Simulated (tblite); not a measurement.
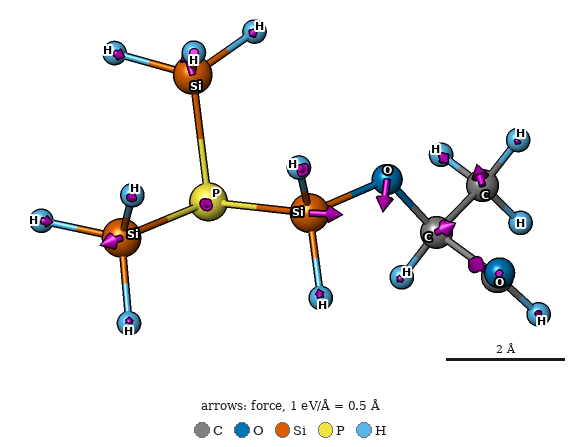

Starting geometry of C3H13O2PSi3 with the computed forces as purple arrows. A ball-and-stick model, seen at a tilt.

All numbers below come from GFN2-xTB geometry optimisation, gas phase in tblite 0.8.0. 

What follows when this structure is relaxed?

It isn't relaxed: the largest force vector, on a C atom, is 1.98 eV/Å. The final displacements have little in common with the starting forces (cosine between the two patterns 0.10). After 244 geometry steps the energy has fallen by 49.6 kJ/mol. The largest move after the best rigid fit is that of an H atom, 1.49 Å. Largest moves by element: H 1.49 Å, O 1.35 Å, C 0.80 Å, Si 0.75 Å, P 0.44 Å. Among the contacts that change: O–Si 3.430 → 2.581 Å, C–C 1.554 → 1.501 Å, C–O 1.421 → 1.382 Å, O–Si 1.660 → 1.623 Å. Among the angles between lasting bonds that change: O–Si–P 106.5° → 96.7°, C–O–Si 120.1° → 129.1°, Si–P–Si 95.6° → 103.1°. Among other motions, groups turn about C–O by about 90°, O–Si by about 90°. The run took 5.3 s on 1 thread of Arm Neoverse N1, on a shared host.
